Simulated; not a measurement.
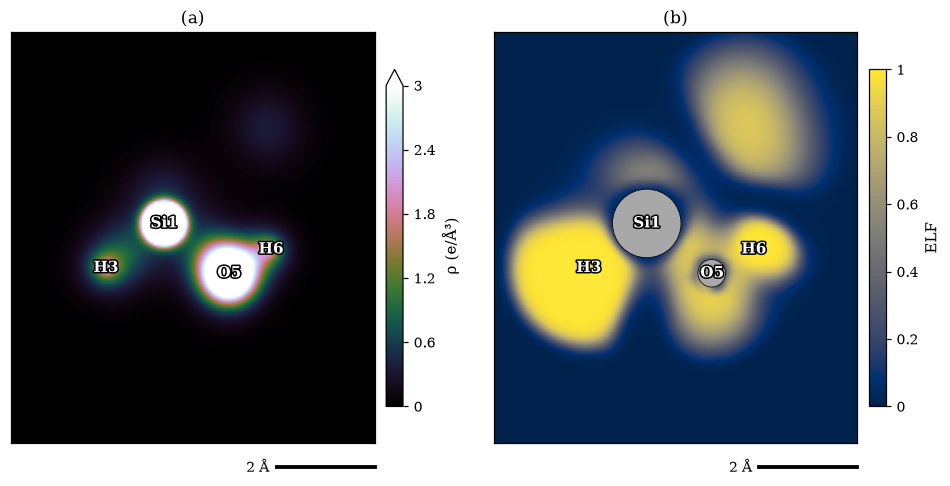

The picture shows: H$_{4}$OSi···Cl (doublet). (a) electron density; (b) electron localisation function on the plane of atoms H3, Si1 and O5. Grey discs cover the atomic cores in the ELF map.

Not at a stationary point (largest force 0.9 eV/Å).

Computed with an electronic-structure code, UKS PBE-D4/6-31G*.

The calculation's input:

```
crystal:
  periodic: [false, false, false]
  atoms:
    - { symbol: Si, position_ang: [0.0, 0.0, 0.0] }
    - { symbol: H, position_ang: [0.0, 0.0, 1.71] }
    - { symbol: H, position_ang: [1.3768, 0.0, -0.4862] }
    - { symbol: H, position_ang: [-0.6877, 1.1914, -0.4862] }
    - { symbol: O, position_ang: [-0.7913, -1.3709, -0.5594] }
    - { symbol: H, position_ang: [-1.2459, -1.8365, 0.2129] }
    - { symbol: Cl, position_ang: [0.0, 0.0, 3.38] }
magnetization:
  spin_polarized: true
  initial_magnetization: 1
basis:
  gaussian: { orbitals: "6-31G*" }
hamiltonian:
  xc: pbe
  dispersion: d4
relax:
  f_tol: 0.15
  max_steps: 25
  restrain:
    - { distance: [1, 6], at: 2.57, k: 30.0 }
    - { distance: [0, 1], at: 1.46, k: 30.0 }
output:
  orbitals: {}
```

Command:

```sh
dft run input.yaml --threads 1 --pin off --max-ram 2048MiB --backend cpu --events-out ev --progress --plain --runs-dir out
```

The fields are those of the run's last geometry, not of the input's.

**Describe what can be read from this map.**

- Atoms in the plane: Si, H and O.
- Si–O (1.67 Å): the density is about 1.1 e/Å³ at the midpoint; the ELF peaks at about 0.85 between the atoms; a polar covalent bond.
- O–H (0.98 Å): the density is about 3.5 e/Å³ at the midpoint; the ELF climbs to about 1 towards the hydrogen, as it does in any bond to H (a covalent bond by its length).
- Si–H (1.50 Å): the density is about 0.77 e/Å³ at the midpoint; the ELF climbs to about 1 towards the hydrogen.
- The ELF also peaks beside O5, away from the bonds: non-bonding electrons, paired or unpaired.

The PBE-D4/6-31G* relaxation behind this (7 atoms in its input) took 32 s on one thread of AMD EPYC 9R45 (Zen 5), with a peak memory of 0.17 GiB. The host was shared, so the time is rough. The program was a development build.
